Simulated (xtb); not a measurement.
GePH5S: geometry relaxation (part 1 of 4)

The run: geometry relaxation of GePH5S. Method and program: GFN2-xTB, GBSA solvent dmso (xtb 6.7.1).

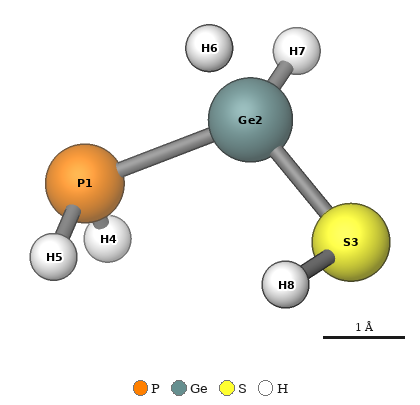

Figure 1. The input geometry (ball-and-stick view, seen at a tilt; atoms are numbered from 1 in the order of the input). Sticks mark near contacts. Bond lengths as drawn: Ge–H 1.26 Å, Ge–P 2.32 Å, Ge–S 2.06 Å, H–P 1.02 to 1.34 Å and H–S 1.42 Å.

**The input (in.coord)**
```
$coord angs
    -0.3674480     0.6533890    -1.5112250  P
     0.8169110    -0.1572050     0.3099410  Ge
    -0.3188030    -1.4262450     1.4650110  S
    -0.6994690    -0.2165710    -1.9320860  H
    -1.5716770     1.0159770    -1.0601700  H
     1.0378050     1.3789930     1.2310340  H
     1.9827790    -0.5947220     0.1005940  H
    -1.3496060    -0.5105440     1.7909000  H
$end
```

**File .CHRG**
```
0
```

**File .UHF**
```
0
```

Hardware: 1 thread of Intel Xeon (Granite Rapids), 64 GiB of memory available, shared host.

Run as:
```bash
xtb in.coord --gbsa dmso --norestart --ohess normal -P 1 > xtb.out 2> xtb.err
```

**Output**
```
* xtb version 6.7.1
   ID    Z sym.   atoms
    1   15 P      1
    2   32 Ge     2
    3   16 S      3
    4    1 H      4-8

           -------------------------------------------------
          |                Calculation Setup                |
           -------------------------------------------------

          program call               : xtb in.coord --gbsa dmso --norestart --ohess normal -P 1
          coordinate file            : in.coord
          omp threads                :                     1

           -------------------------------------------------
          |                 G F N 2 - x T B                 |
           -------------------------------------------------

      * Hamiltonian:
        H0-scaling (s, p, d)           1.850000    2.230000    2.230000
        zeta-weighting                 0.500000
      * Dispersion:
        s8                             2.700000
        a1                             0.520000
        a2                             5.000000
        s9                             5.000000
      * Repulsion:
        kExp                           1.500000    1.000000
        rExp                           1.000000
      * Coulomb:
        alpha                          2.000000
        third order                    shell-resolved
        anisotropic                    true
        a3                             3.000000
        a5                             4.000000
        cn-shift                       1.200000
        cn-exp                         4.000000
        max-rad                        5.000000

      * Solvation model:               GBSA
        Solvent                        dmso
        Parameter file                 internal GFN2-xTB/GBSA
        Dielectric constant                4.6680E+01
        Reference state                gsolv [1 M gas/solution]
        Free energy shift                  5.1617E-03 Eh       3.2390E+00 kcal/mol
        Temperature                        2.9815E+02 K
        Density                            1.1000E+00 kg/L
        Solvent mass                       7.8130E+01 g/mol
        Interaction kernel             Still
        Born radius scaling (c1)           1.6395E+00
        Born radii integrator          GBOBC
        Born offset                        2.2292E-03 a0       4.2127E-03 AA
        H-bond correction              true
        Ion screening                  false
        Surface tension                    1.0000E-05 Eh       1.5569E+01 dyn/cm
        Grid points                               230 per atom

          ...................................................
          :                      SETUP                      :
          :.................................................:
          :  # basis functions                  35          :
          :  # atomic orbitals                  32          :
          :  # shells                           14          :
          :  # electrons                        20          :
          :  max. iterations                   250          :
          :  Hamiltonian                  GFN2-xTB          :
          :  restarted?                      false          :
          :  GBSA solvation                   true          :
          :  PC potential                    false          :
          :  electronic temp.          300.0000000     K    :
          :  accuracy                    1.0000000          :
          :  -> integral cutoff          0.2500000E+02      :
          :  -> integral neglect         0.1000000E-07      :
          :  -> SCF convergence          0.1000000E-05 Eh   :
          :  -> wf. convergence          0.1000000E-03 e    :
          :  Broyden damping             0.4000000          :
          :  net charge                          0          :
          :  unpaired electrons                  0          :
          ...................................................

 iter      E             dE          RMSdq      gap      omega  full diag
   1    -10.2802242 -0.102802E+02  0.637E+00    4.52       0.0  T
   2    -10.2600561  0.201680E-01  0.576E+00    4.63       1.0  T
   3    -10.3260724 -0.660163E-01  0.264E+00    4.46       1.0  T
   4    -10.3320557 -0.598325E-02  0.829E-01    4.40       1.0  T
   5    -10.3317669  0.288820E-03  0.731E-01    4.39       1.0  T
   6    -10.3322755 -0.508615E-03  0.203E-01    4.41       1.0  T
   7    -10.3322860 -0.105447E-04  0.125E-01    4.40       1.0  T
   8    -10.3323058 -0.197551E-04  0.386E-02    4.40       1.0  T
   9    -10.3323079 -0.211015E-05  0.137E-02    4.40       2.6  T
  10    -10.3323080 -0.152068E-06  0.316E-03    4.40      11.2  T
  11    -10.3323080  0.386219E-08  0.139E-03    4.40      25.4  T
  12    -10.3323080 -0.488313E-08  0.627E-04    4.40      56.4  T
  13    -10.3323080 -0.337788E-09  0.158E-04    4.40     223.6  T

   *** convergence criteria satisfied after 13 iterations ***

         #    Occupation            Energy/Eh            Energy/eV
      -------------------------------------------------------------
         1        2.0000           -0.7306280             -19.8814
       ...           ...                  ...                  ...
         4        2.0000           -0.5045447             -13.7294
         5        2.0000           -0.4918103             -13.3828
         6        2.0000           -0.4711182             -12.8198
         7        2.0000           -0.4641138             -12.6292
         8        2.0000           -0.4462266             -12.1424
         9        2.0000           -0.4190186             -11.4021
        10        2.0000           -0.3899878             -10.6121 (HOMO)
        11                         -0.2281468              -6.2082 (LUMO)
        12                         -0.2084254              -5.6715
        13                         -0.1891388              -5.1467
        14                         -0.1662342              -4.5235
        15                         -0.1428891              -3.8882
       ...                                ...                  ...
        32                          2.8470477              77.4721
      -------------------------------------------------------------
                  HL-Gap            0.1618409 Eh            4.4039 eV
             Fermi-level           -0.3090673 Eh           -8.4101 eV

 SCC (total)                   0 d,  0 h,  0 min,  0.004 sec
 SCC setup                      ...        0 min,  0.000 sec (  4.674%)
 Dispersion                     ...        0 min,  0.000 sec (  0.607%)
 classical contributions        ...        0 min,  0.000 sec (  0.246%)
 integral evaluation            ...        0 min,  0.001 sec ( 15.906%)
 iterations                     ...        0 min,  0.002 sec ( 46.304%)
 molecular gradient             ...        0 min,  0.001 sec ( 30.912%)
 printout                       ...        0 min,  0.000 sec (  1.222%)

         :::::::::::::::::::::::::::::::::::::::::::::::::::::
         ::                     SUMMARY                     ::
         :::::::::::::::::::::::::::::::::::::::::::::::::::::
         :: total energy             -10.091378157475 Eh    ::
         :: total w/o Gsasa/hb       -10.078114839247 Eh    ::
         :: gradient norm              0.877626564117 Eh/a0 ::
         :: HOMO-LUMO gap              4.403915514747 eV    ::
         ::.................................................::
         :: SCC energy               -10.332303840418 Eh    ::
         :: -> isotropic ES            0.008939642319 Eh    ::
         :: -> anisotropic ES         -0.004769636736 Eh    ::
         :: -> anisotropic XC          0.004545579638 Eh    ::
         :: -> dispersion             -0.005734599868 Eh    ::
         :: -> Gsolv                  -0.015702016964 Eh    ::
         ::    -> Gelec               -0.002438698737 Eh    ::
         ::    -> Gsasa               -0.011921378064 Eh    ::
         ::    -> Ghb                 -0.006503678309 Eh    ::
         ::    -> Gshift               0.005161738145 Eh    ::
         :: repulsion energy           0.240925682944 Eh    ::
         :: add. restraining           0.000000000000 Eh    ::
         :: total charge               0.000000000000 e     ::
         :::::::::::::::::::::::::::::::::::::::::::::::::::::

      -----------------------------------------------------------
     |                   =====================                   |
     |                        A N C O P T                        |
     |                   =====================                   |
     |               Approximate Normal Coordinate               |
     |                Rational Function Optimizer                |
      -----------------------------------------------------------
      -----------------------------------------------------------
     |                   =====================                   |
     |                        A N C O P T                        |
     |                   =====================                   |
     |               Approximate Normal Coordinate               |
     |                Rational Function Optimizer                |
      -----------------------------------------------------------

          ...................................................
          :                      SETUP                      :
          :.................................................:
          :   optimization level            normal          :
          :   max. optcycles                   200          :
          :   ANC micro-cycles                  20          :
          :   degrees of freedom                18          :
          :.................................................:
          :   RF solver                   davidson          :
          :   write xtbopt.log                true          :
          :   linear?                        false          :
          :   energy convergence         0.5000000E-05 Eh   :
          :   grad. convergence          0.1000000E-02 Eh/α :
          :   maxmium RF displ.          1.0000000          :
          :   Hlow (freq-cutoff)         0.1000000E-01      :
          :   Hmax (freq-cutoff)         5.0000000          :
          :   S6 in model hess.         20.0000000          :
          ...................................................

generating ANC from exact Hessian ...
Using Lindh-Hessian (1995)
 Shifting diagonal of input Hessian by    9.4601082847570548E-003
 Lowest  eigenvalues of input Hessian
    0.000000    0.000000    0.000000    0.000000    0.000000    0.000000
    0.010000    0.010244    0.011034    0.011131    0.011579    0.014497
    0.017451    0.018412    0.027316    0.034973    0.091946    0.121797
 Highest eigenvalues
    0.235701    0.317716    0.604739    0.896766    1.092609    2.343849

........................................................................
.............................. CYCLE    1 ..............................
........................................................................

 iter      E             dE          RMSdq      gap      omega  full diag
   1    -10.3323080 -0.103323E+02  0.474E-05    4.40       0.0  T
   2    -10.3323080  0.694556E-12  0.502E-05    4.40     704.8  T
   3    -10.3323080 -0.252598E-11  0.316E-05    4.40    1118.3  T
     SCC iter.                  ...        0 min,  0.001 sec
     gradient                   ...        0 min,  0.001 sec
 * total energy  :   -10.0913782 Eh     change       -0.4947154E-11 Eh
   gradient norm :     0.8776264 Eh/α   predicted     0.0000000E+00 (-100.00%)
   displ. norm   :     0.4073564 α      lambda       -0.3256023E+00
   maximum displ.:     0.3128107 α      in ANC's #18, #17, #14, ...

........................................................................
.............................. CYCLE    2 ..............................
........................................................................

 iter      E             dE          RMSdq      gap      omega  full diag
   1    -10.3235932 -0.103236E+02  0.202E+00    4.46       0.0  T
   2    -10.3253971 -0.180390E-02  0.121E+00    4.46       1.0  T
   3    -10.3248852  0.511896E-03  0.829E-01    4.45       1.0  T
   4    -10.3250571 -0.171890E-03  0.587E-01    4.47       1.0  T
   5    -10.3257400 -0.682892E-03  0.192E-01    4.46       1.0  T
   6    -10.3257492 -0.917998E-05  0.452E-02    4.46       1.0  T
   7    -10.3257512 -0.198914E-05  0.183E-02    4.46       1.9  T
   8    -10.3257512 -0.375935E-07  0.123E-02    4.46       2.9  T
   9    -10.3257514 -0.196429E-06  0.440E-03    4.46       8.0  T
  10    -10.3257515 -0.215413E-07  0.137E-03    4.46      25.9  T
  11    -10.3257515 -0.245703E-08  0.198E-04    4.46     178.5  T
  12    -10.3257515 -0.222844E-10  0.691E-05    4.46     511.8  T
     SCC iter.                  ...        0 min,  0.002 sec
     gradient                   ...        0 min,  0.001 sec
 * total energy  :   -10.2504141 Eh     change       -0.1590360E+00 Eh
   gradient norm :     0.1386563 Eh/α   predicted    -0.1898163E+00 (  19.35%)
   displ. norm   :     0.4705341 α      lambda       -0.3259801E-01
   maximum displ.:     0.2710778 α      in ANC's #12, #6, #10, ...

........................................................................
.............................. CYCLE    3 ..............................
........................................................................

 iter      E             dE          RMSdq      gap      omega  full diag
   1    -10.3266969 -0.103267E+02  0.224E+00    4.04       0.0  T
   2    -10.3273326 -0.635678E-03  0.113E+00    4.01       1.0  T
   3    -10.3258227  0.150988E-02  0.925E-01    3.96       1.0  T
   4    -10.3276639 -0.184116E-02  0.265E-01    3.99       1.0  T
   5    -10.3276813 -0.174344E-04  0.126E-01    4.00       1.0  T
   6    -10.3276824 -0.103166E-05  0.615E-02    4.00       1.0  T
   7    -10.3276869 -0.457578E-05  0.202E-02    4.00       1.8  T
   8    -10.3276872 -0.293973E-06  0.966E-03    4.00       3.7  T
   9    -10.3276874 -0.121098E-06  0.234E-03    4.00      15.1  T
  10    -10.3276874 -0.298284E-08  0.673E-04    4.00      52.5  T
  11    -10.3276874  0.548912E-10  0.363E-04    4.00      97.3  T
     SCC iter.                  ...        0 min,  0.001 sec
     gradient                   ...        0 min,  0.001 sec
 * total energy  :   -10.2709042 Eh     change       -0.2049010E-01 Eh
   gradient norm :     0.0640301 Eh/α   predicted    -0.1990766E-01 (  -2.84%)
   displ. norm   :     0.4652683 α      lambda       -0.1035968E-01
   maximum displ.:     0.2365695 α      in ANC's #8, #2, #3, ...

........................................................................
.............................. CYCLE    4 ..............................
........................................................................

 iter      E             dE          RMSdq      gap      omega  full diag
   1    -10.3268487 -0.103268E+02  0.218E+00    4.24       0.0  T
   2    -10.3272027 -0.354044E-03  0.135E+00    4.14       1.0  T
   3    -10.3251711  0.203165E-02  0.809E-01    4.15       1.0  T
   4    -10.3273380 -0.216687E-02  0.308E-01    4.10       1.0  T
   5    -10.3274913 -0.153391E-03  0.627E-02    4.11       1.0  T
   6    -10.3274923 -0.100117E-05  0.301E-02    4.11       1.2  T
   7    -10.3274925 -0.159820E-06  0.946E-03    4.12       3.7  T
   8    -10.3274925 -0.341963E-07  0.528E-03    4.12       6.7  T
   9    -10.3274925 -0.364598E-08  0.149E-03    4.12      23.8  T
  10    -10.3274925 -0.823674E-09  0.546E-04    4.12      64.7  T
  11    -10.3274925 -0.124551E-09  0.139E-04    4.12     253.6  T
     SCC iter.                  ...        0 min,  0.001 sec
     gradient                   ...        0 min,  0.001 sec
 * total energy  :   -10.2743453 Eh     change       -0.3441041E-02 Eh
   gradient norm :     0.0239844 Eh/α   predicted    -0.6301155E-02 (  83.12%)
   displ. norm   :     0.3086362 α      lambda       -0.3883689E-02
   maximum displ.:     0.1594972 α      in ANC's #5, #8, #2, ...

........................................................................
.............................. CYCLE    5 ..............................
........................................................................
```

The xtb run behind this (8 atoms in its input) took 0.21 s of wall time on one thread of Intel Xeon 6975P-C (Granite Rapids). The machine was shared, so the time is rough.
